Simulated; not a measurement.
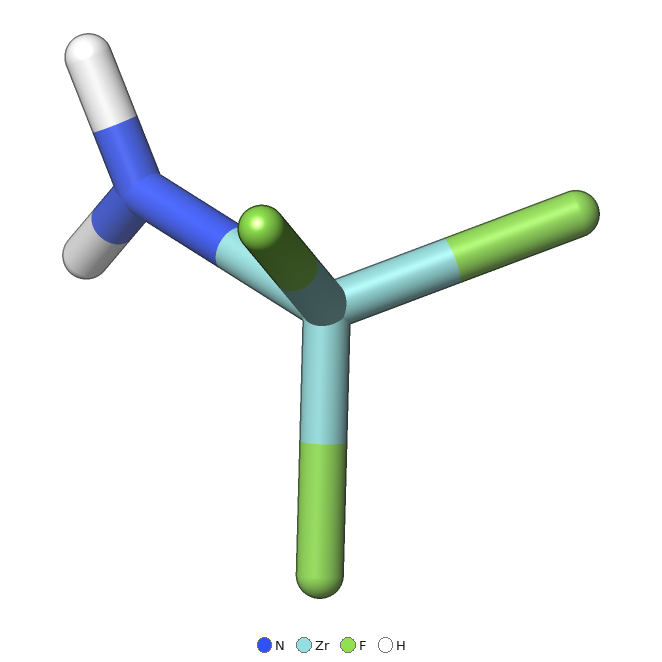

The structure as it stands in the input.

Input:

```yaml
crystal:
  periodic: [false, false, false]
  atoms:
    - {symbol: N, position_ang: [-0.618045, 0.812027, 0.709665]}
    - {symbol: Zr, position_ang: [0.370437, -0.523018, -0.432038]}
    - {symbol: F, position_ang: [1.625439, -1.442104, 0.667208]}
    - {symbol: F, position_ang: [-0.925668, -1.654275, -1.244680]}
    - {symbol: F, position_ang: [1.364745, 0.396720, -1.776684]}
    - {symbol: H, position_ang: [-1.603974, 1.026199, 0.638198]}
    - {symbol: H, position_ang: [-0.212934, 1.384460, 1.438332]}
basis:
  gaussian: {orbitals: def2-SVP}
hamiltonian: {xc: {name: revPBE}}
md: {timestep: 1 fs, n_steps: 50, ensemble: nvt_langevin, temperature: 1000, initial_velocities: maxwell_boltzmann, friction: 0.01, seed: 85}
```

It was started with:

```sh
dft run in.yaml --threads 4 --pin off --events-out ev --progress --plain --max-ram 10444MiB
```

Result (its end):

```
mean field -10951.53642468 eV, -402.4615403891 hartree, gradient 2.1e-5 eV, S^2 0.000000; 1 other end points of the search recorded, 0 dependent functions left out
the calculation of the forces begins
reference -10951.53652028 eV, -402.4615439023 hartree; 24, 24 occupied and 73, 73 virtual orbitals, 1010 factors
md step    50: t =    50.00 fs  T =   623.6 K  F+E_penalty+E_count = -10951.53642468 eV  E_kin = 0.564282 eV  (28 SCF iters)
Total energy: -10951.53652028 eV, -402.4615439023 hartree
Atom 0 at    -0.382825     0.626166     1.103481 Å, force     3.381198    -0.779418     1.884564 eV/Å
Atom 1 at     0.337465    -0.376096    -0.452144 Å, force     1.062531     0.324081    -1.617659 eV/Å
Atom 2 at     1.373371    -1.577590     0.515529 Å, force     0.957264    -1.053481     0.620678 eV/Å
Atom 3 at    -1.114791    -1.366606    -1.246331 Å, force    -0.167213     0.184146    -0.224686 eV/Å
Atom 4 at     1.667148     0.542362    -1.650516 Å, force    -1.043797    -0.434318     0.714010 eV/Å
Atom 5 at    -1.217826     0.992411     0.819489 Å, force    -3.689971     1.867635    -0.414717 eV/Å
Atom 6 at    -0.086732     0.882576     2.074110 Å, force    -0.500011    -0.108644    -0.962189 eV/Å
Dipole moment:    -0.363625     0.381868     0.332263 e Å
```

The calculation finished and met its thresholds.

Cost: a run of the calculation behind this (7 atoms in its input) took 41 s of wall time on 4 threads of Arm Neoverse V2. The host was shared, and the program was a development build.
